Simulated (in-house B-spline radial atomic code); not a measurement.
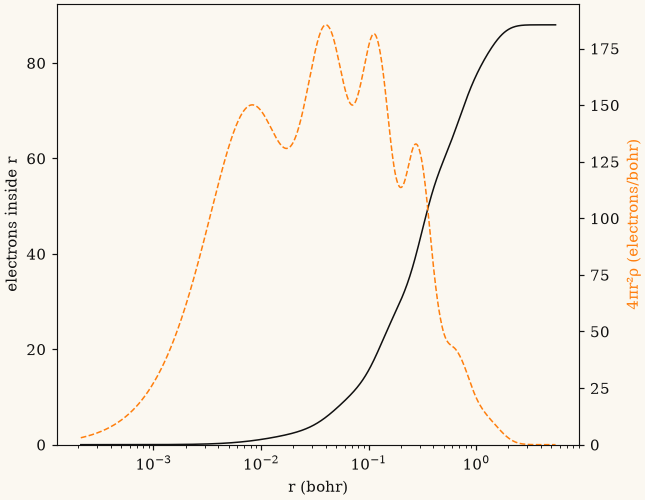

Am⁷⁺ (Z = 95, 88 electrons); electrons: [Xe] 4f14 5d10 5f3 6s2 6p5 (open shells shared over both j by 2j + 1). All numbers are computed, not measured: Dirac-Hartree-Fock, average of configuration, Fermi nucleus, basis-set limit (an in-house B-spline radial code).

The plot shows the number of electrons inside radius r (solid) and the radial density 4πr²ρ (dashed).

### Describe it and give its main numbers.

The count levels off at 88 electrons. Half of them lie within 0.308 bohr, 90 % within 1.10 bohr and 99 % within 2.03 bohr. The radial density has minima at 0.017, 0.071 and 0.20 bohr, where the count stands at 2.1, 10.9 and 30.2; these part the shells that the density resolves.

Run time: a run of the calculation behind this needed 1.9 s of wall time on one thread (processor not recorded).
